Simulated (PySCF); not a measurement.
## Geometry relaxation, with input and output: C2H10Si2

System: C2H10Si2, SMILES C[SiH2]C[SiH3].
Method: PBE0-D3(BJ)/def2-SVP geometry optimisation, gas phase (PySCF 2.14.0).

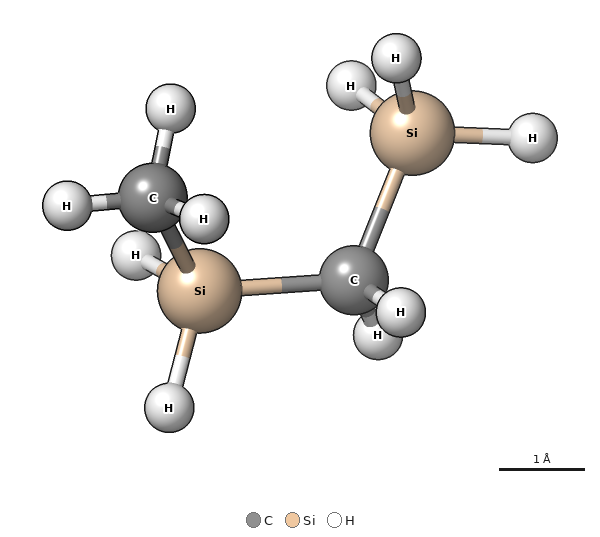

The starting structure (ball-and-stick view, seen at a tilt). Bond lengths as drawn: C–H 1.04 to 1.12 Å, C–Si 1.86 to 1.92 Å and H–Si 1.46 to 1.49 Å.

## Key numbers

```csv
quantity,value
outcome,converged
total energy,−660.642793 hartree
dipole moment,0.72 D
point group,C1
hardware,"1 CPU thread, shared host"
wall time,30 s
peak memory,0.62 GiB
```

## The input
```
{"job": {"xc": "PBE0", "basis": "def2-SVP", "d3": "d3bj", "grid": 2, "kind": "geom", "shake": 0.01}, "charge": 0, "multiplicity": 1}
C     -0.894774    -0.717813    -0.473428
Si    -1.795755     0.246713     0.916715
Si     0.959606    -0.814336    -0.366005
C      1.776942     0.925997    -0.339729
H     -1.183839    -0.235313    -1.439151
H     -1.322160    -1.699793    -0.519858
H     -1.393298     1.662619     0.896281
H     -1.422064    -0.323678     2.211548
H     -3.245363     0.169806     0.756856
H      1.353955    -1.538881     0.874308
H      1.487333    -1.556180    -1.511186
H      1.433667     1.485039     0.545628
H      1.427802     1.505451    -1.223902
H      2.811471     0.875761    -0.313666
```

The first line tells a small driver script what to run in PySCF; the rest is the geometry in Å.

Launch command:
```bash
OMP_NUM_THREADS=1 python <driver script> task.json out
```

## Log
```
step   0  E = -660.63594887  max force = 0.064501
step   1  E = -660.64260646  max force = 0.004912
step   2  E = -660.64277244  max force = 0.000882
step   3  E = -660.64278858  max force = 0.000335
step   4  E = -660.64279281  max force = 0.000238
optimisation converged
```

## Trajectory as extended XYZ (Å, eV, eV/Å), 5 frames, from step=0 to step=4
```
14
Properties=species:S:1:pos:R:3:forces:R:3 step=0 energy=-17976.81982
C    -0.8948   -0.7178   -0.4734   -0.5291   1.6008  -0.0947
Si   -1.7958    0.2467    0.9167    0.7913  -0.4638  -0.8046
Si    0.9596   -0.8143   -0.3660    0.5421   0.9680   0.4451
C     1.7769    0.9260   -0.3397   -3.3168  -0.1590  -0.2214
H    -1.1838   -0.2353   -1.4391    0.1860  -0.1103   0.3266
H    -1.3222   -1.6998   -0.5199   -0.3550  -1.1179   0.0453
H    -1.3933    1.6626    0.8963    0.1077   0.4301  -0.0061
H    -1.4221   -0.3237    2.2115    0.1092  -0.2124   0.5840
H    -3.2454    0.1698    0.7569   -0.6609  -0.0474  -0.0891
H     1.3540   -1.5389    0.8743    0.0129  -0.1171   0.1298
H     1.4873   -1.5562   -1.5112    0.2171  -0.3811  -0.5208
H     1.4337    1.4850    0.5456    0.0247  -0.0354   0.0395
H     1.4278    1.5054   -1.2239    0.2951  -0.2108   0.2325
H     2.8115    0.8758   -0.3137    2.5757  -0.1435  -0.0662
14
Properties=species:S:1:pos:R:3:forces:R:3 step=1 energy=-17977.00099
C    -0.9372   -0.6863   -0.4521   -0.0621  -0.2526   0.1539
Si   -1.7535    0.2256    0.9758   -0.0844   0.0747  -0.0446
Si    0.9380   -0.8034   -0.3856    0.0401   0.0290  -0.0049
C     1.6877    0.9200   -0.3780    0.0687  -0.0954   0.0888
H    -1.2324   -0.2031   -1.3944   -0.0377   0.1098  -0.1170
H    -1.3538   -1.7105   -0.4885    0.0257   0.0592   0.0252
H    -1.3543    1.6700    0.9792   -0.0042  -0.0412   0.0011
H    -1.3726   -0.3590    2.2999    0.0307  -0.0278  -0.0439
H    -3.2436    0.1591    0.8469    0.0084   0.0142   0.0257
H     1.3406   -1.5561    0.8474   -0.0016   0.0414  -0.0085
H     1.4400   -1.5843   -1.5631   -0.0051   0.0332   0.0009
H     1.3669    1.4869    0.5080   -0.0307   0.0147   0.0443
H     1.3839    1.4870   -1.2676   -0.0396   0.0380  -0.1050
H     2.7849    0.8721   -0.3631    0.0916   0.0028  -0.0160
14
Properties=species:S:1:pos:R:3:forces:R:3 step=2 energy=-17977.00550
C    -0.9453   -0.6887   -0.4494   -0.0203  -0.0453  -0.0114
Si   -1.7689    0.2230    0.9733   -0.0247   0.0192  -0.0079
Si    0.9362   -0.7950   -0.3834   -0.0089   0.0165  -0.0024
C     1.7046    0.9201   -0.3789    0.0092   0.0016   0.0153
H    -1.2440   -0.2027   -1.3951    0.0123   0.0041   0.0074
H    -1.3563   -1.7134   -0.4821    0.0200   0.0061   0.0042
H    -1.3722    1.6657    0.9786    0.0032  -0.0001  -0.0008
H    -1.3706   -0.3701    2.2872    0.0099  -0.0125   0.0001
H    -3.2594    0.1534    0.8587    0.0043   0.0049   0.0059
H     1.3407   -1.5411    0.8509   -0.0028   0.0083   0.0096
H     1.4366   -1.5747   -1.5610   -0.0063   0.0091  -0.0089
H     1.3880    1.4915    0.5076   -0.0046   0.0027  -0.0062
H     1.4016    1.4866   -1.2737    0.0020  -0.0029   0.0045
H     2.8037    0.8634   -0.3679    0.0067  -0.0116  -0.0093
14
Properties=species:S:1:pos:R:3:forces:R:3 step=3 energy=-17977.00594
C    -0.9480   -0.6903   -0.4495   -0.0173   0.0040  -0.0119
Si   -1.7731    0.2219    0.9724    0.0028  -0.0018   0.0033
Si    0.9338   -0.7910   -0.3825   -0.0021   0.0010   0.0048
C     1.7087    0.9209   -0.3786   -0.0024   0.0081   0.0050
H    -1.2459   -0.2048   -1.3957    0.0070  -0.0048   0.0032
H    -1.3542   -1.7163   -0.4813    0.0111  -0.0056   0.0009
H    -1.3758    1.6644    0.9775    0.0025   0.0012  -0.0010
H    -1.3682   -0.3746    2.2832   -0.0003  -0.0013   0.0013
H    -3.2637    0.1525    0.8635    0.0004   0.0020   0.0003
H     1.3376   -1.5348    0.8536   -0.0009   0.0013   0.0032
H     1.4330   -1.5698   -1.5612   -0.0017   0.0025  -0.0048
H     1.3945    1.4952    0.5069    0.0029   0.0011  -0.0050
H     1.4081    1.4873   -1.2742    0.0039   0.0002   0.0034
H     2.8078    0.8574   -0.3694   -0.0061  -0.0081  -0.0028
14
Properties=species:S:1:pos:R:3:forces:R:3 step=4 energy=-17977.00606
C    -0.9496   -0.6914   -0.4501   -0.0123   0.0121  -0.0059
Si   -1.7742    0.2209    0.9722    0.0075  -0.0049   0.0028
Si    0.9320   -0.7889   -0.3819    0.0027  -0.0019   0.0032
C     1.7096    0.9218   -0.3782   -0.0078   0.0051  -0.0013
H    -1.2470   -0.2069   -1.3969    0.0015  -0.0050   0.0011
H    -1.3521   -1.7187   -0.4814    0.0047  -0.0049   0.0005
H    -1.3754    1.6631    0.9765    0.0013   0.0005   0.0000
H    -1.3669   -0.3765    2.2821   -0.0025   0.0014   0.0003
H    -3.2649    0.1528    0.8660   -0.0011   0.0010  -0.0007
H     1.3354   -1.5318    0.8550    0.0003  -0.0008  -0.0007
H     1.4310   -1.5668   -1.5614    0.0012   0.0004  -0.0005
H     1.3975    1.4979    0.5067    0.0040   0.0002  -0.0006
H     1.4110    1.4888   -1.2741    0.0030  -0.0002   0.0013
H     2.8082    0.8535   -0.3697   -0.0025  -0.0029   0.0004
```

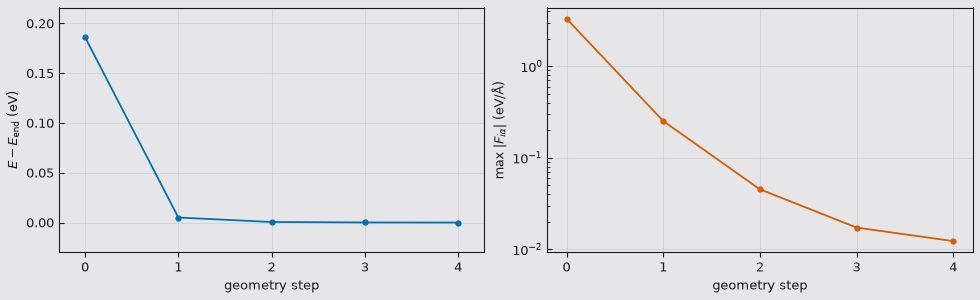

Progress of the relaxation, step by step (steps are counted from 0).

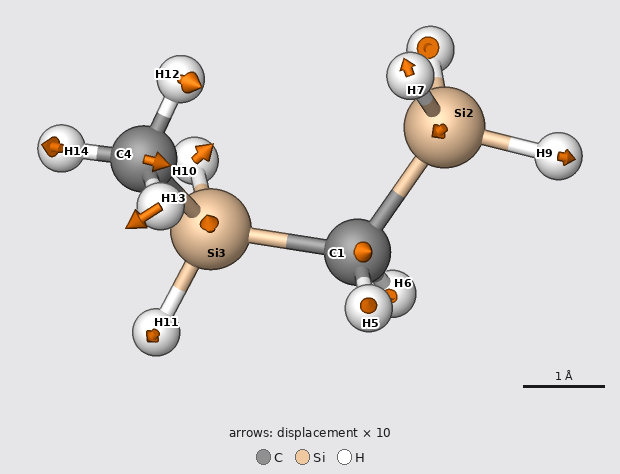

The starting structure with the displacements as orange arrows, magnified 10 times (ball-and-stick view, seen at a tilt). The two geometries are laid on each other by the best rigid fit. The atom that moves furthest after the best rigid fit is H13 (0.053 Å). By element the largest moves are H 0.053 Å, C 0.036 Å, Si 0.029 Å. Among the contacts that change: C4–H14 1.036 → 1.101 Å, C1–Si2 1.917 → 1.880 Å, Si2–H8 1.463 → 1.496 Å, C1–H6 1.072 → 1.104 Å. Among the angles that change: H13–C4–H14 111.0° → 108.0°, Si3–C1–H6 110.6° → 108.5°. The energy falls by 0.186 eV in 4 geometry steps. The largest force component goes from 3.3 to 0.012 eV/Å. (Atoms are counted from 1 in the order of the input.)

Hardware used: one thread of Arm Neoverse V2. The machine was shared with other jobs.
